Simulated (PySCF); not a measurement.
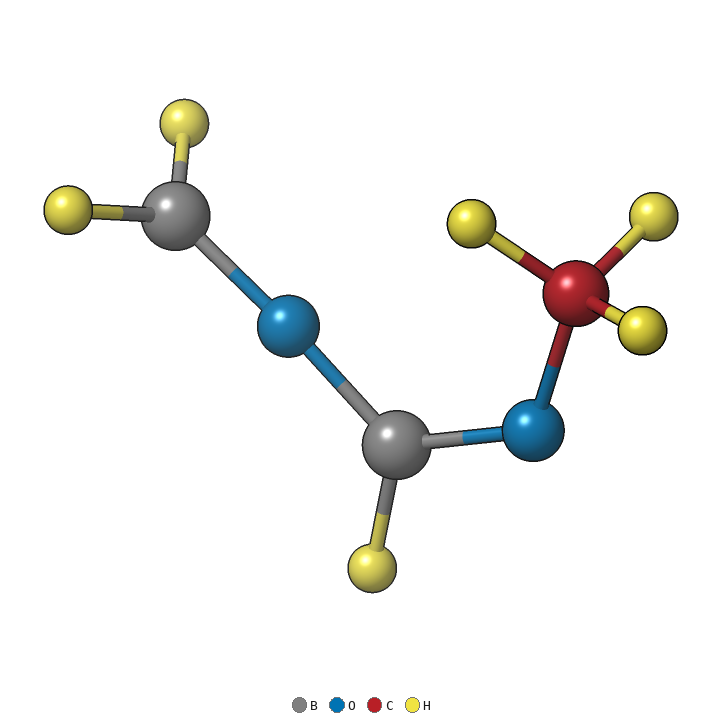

A ball-and-stick model of a molecule.

Computed geometry: PBE0-D3(BJ)/def2-SVP optimisation. No frequency run is at hand to confirm it as a minimum.

Description:

The molecule is CH₆B₂O₂. As SMILES it reads `BOBOC`. It has no ring. Among its groups: B–H bond. This geometry has C1 symmetry. Coordination: 2 B trigonal planar; 1 O linear; 1 O bent; 1 C tetrahedral.

Time and hardware: the PBE0-D3(BJ)/def2-SVP geometry optimisation behind this (11 atoms in its input) needed 22 s (wall time) on one thread (processor not recorded).
